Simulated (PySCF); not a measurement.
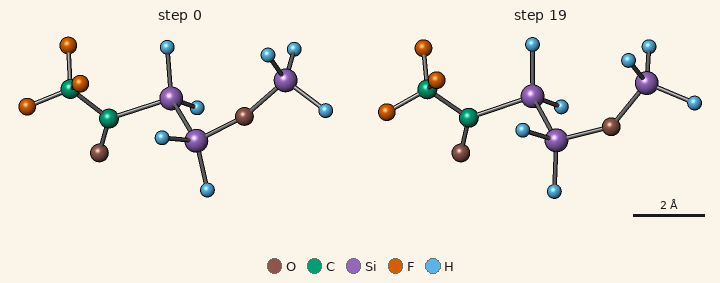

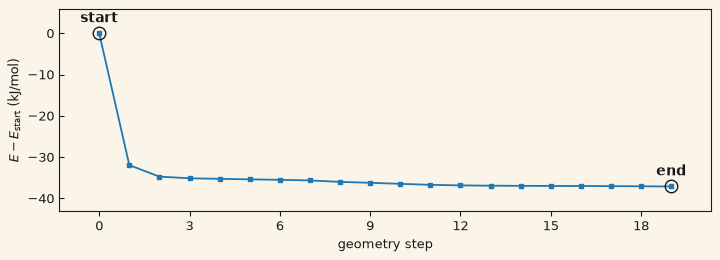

First and last geometry of a relaxation of C₂H₇F₃O₂Si₃, with the history of the run. Style: ball-and-stick. Shown at a tilt.

The start comes from GFN2-xTB. Its atoms were then displaced at random by about 0.01 Å.

Theory: PBE0-D3(BJ)/def2-SVP geometry optimisation, gas phase in PySCF 2.14.0, density-fitted response routines. 

**Read the history and describe the run.**

It converged. The largest move after the best rigid fit is that of an H atom, 0.37 Å. By element the largest moves are H 0.37 Å, O 0.35 Å, F 0.22 Å, C 0.09 Å, Si 0.09 Å. Some distances before and after: O–Si 1.587 → 1.658 Å, C–Si 1.899 → 1.944 Å, H–Si 1.459 → 1.495 Å, O–Si 1.626 → 1.661 Å. Bond angles that change, for instance: Si–O–Si 166.2° → 144.5°, Si–Si–O 104.9° → 110.8°, C–Si–H 104.4° → 110.1°. Over 19 geometry steps the energy falls by 37.1 kJ/mol. The run took 17 min on 1 thread of Intel(R) Xeon(R) Processor @ 2.50GHz (shared host).
